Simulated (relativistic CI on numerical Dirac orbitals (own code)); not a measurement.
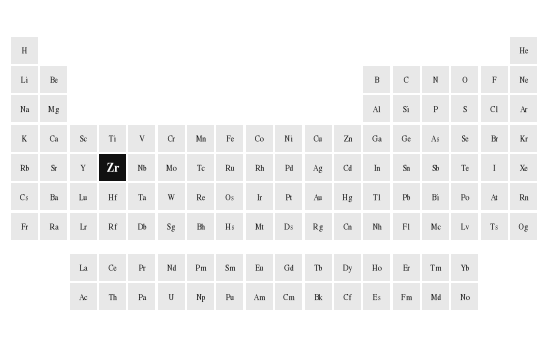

Figure 1. The place of zirconium in the periodic table.

Run report: Zr²⁺, relativistic CI calculation

Zr²⁺. Level asked for: Dirac-Coulomb-Breit CI, KLI orbitals optimised for each configuration, model QED (radiative potential, 1s self-energy scaled to tabulated hydrogen-like ionisation energies), numerical settings as typed (relativistic CI on numerical Dirac orbitals, in-house).

### Input file
```
atom Zr  Z=40  charge=2  electrons=38
nucleus A=90  rms_radius_fm=4.2694
hamiltonian dirac-coulomb  breit=on  qed=on  c_scale=1
orbitals kli  potential=per-configuration
slater_scale 1
correlation none
mixing on
grid step=0.0125 r_max=67.1
scf mixing=0.4 start=green max_iterations=4 tolerance=2e-08 node_fill=0.05
configurations
  [Kr] 4d2
  [Kr] 4d 5s
end
```

Hardware: 1 CPU thread, shared host.

The run was one of a batch that the task file lists, launched with:
```bash
python <driver script> task.json out
```

The program writes its results to a structured record and prints no log; tables and figures of this report are taken from that record.

### Outcome

- outcome: not converged

### What went wrong

One thing in this input was made wrong on purpose: iterations. The run did not meet its convergence test, so its last values are not results. Caveats: SCF of 1s2 2s2 2p6 3s2 3p6 3d10 4s2 4p6 4d2 did not converge.
